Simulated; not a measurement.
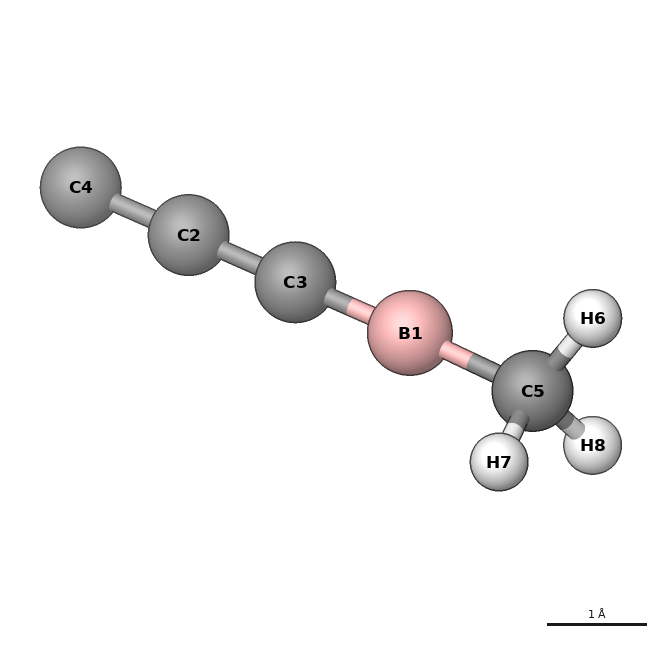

Atoms carry their numbers in the input. The computed structure is the end point of a PBE0-D4/def2-TZVP optimisation. No frequency run is at hand to confirm it as a minimum.

List the bonds and their lengths.

```tsv
bond	length (Å)
B1–C3	1.383
B1–C5	1.512
C2–C3	1.288
C2–C4	1.301
C5–H6	1.093
C5–H7	1.100
C5–H8	1.093
```

Cost: the PBE0-D4/def2-TZVP run behind this (8 atoms in its input) took 61 s (wall time) on 2 threads of Arm Neoverse V1. The host was shared, and the program was a development build.
